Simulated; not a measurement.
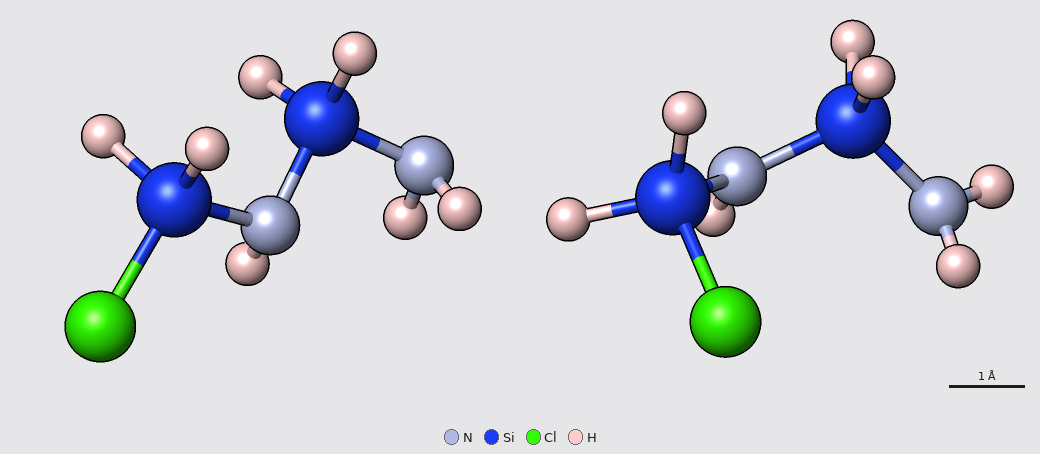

Two geometries of Si₂N₂H₇Cl, drawn at one scale. One is the start of a relaxation, the other its converged end. Style: ball-and-stick. Shown from a free direction.

Method: RKS B3LYP-D4/def2-mTZVP. (no spin polarisation; force threshold 0.015 eV/Å; at most 40 steps)

Question: Which one is relaxed?

Answer: The right one is the relaxed one. The run was meant to prepare an end point of a later path (inversion) calculation, from a guessed geometry; whether the relaxed structure still is that end point isn't judged here. The energy falls by 1.601 eV in 24 geometry steps. The largest force component goes from 3.6 to 0.011 eV/Å. The largest move after the best rigid fit is that of the Cl atom, 1.56 Å. By element the largest moves are Cl 1.56 Å, H 1.43 Å, N 1.05 Å, Si 0.29 Å. Some distances before and after: Si–Si 2.765 → 3.116 Å, Cl–Si 2.021 → 2.100 Å, N–Si 1.648 → 1.720 Å, N–Si 1.673 → 1.745 Å. Bond angles that change, for instance: Si–N–Si 109.2° → 128.5°, N–Si–N 97.7° → 110.6°, Si–N–H 109.0° → 121.3°. Cost: 87 s on 2 threads of Arm Neoverse V2 (shared host), peak memory 0.3 GiB.
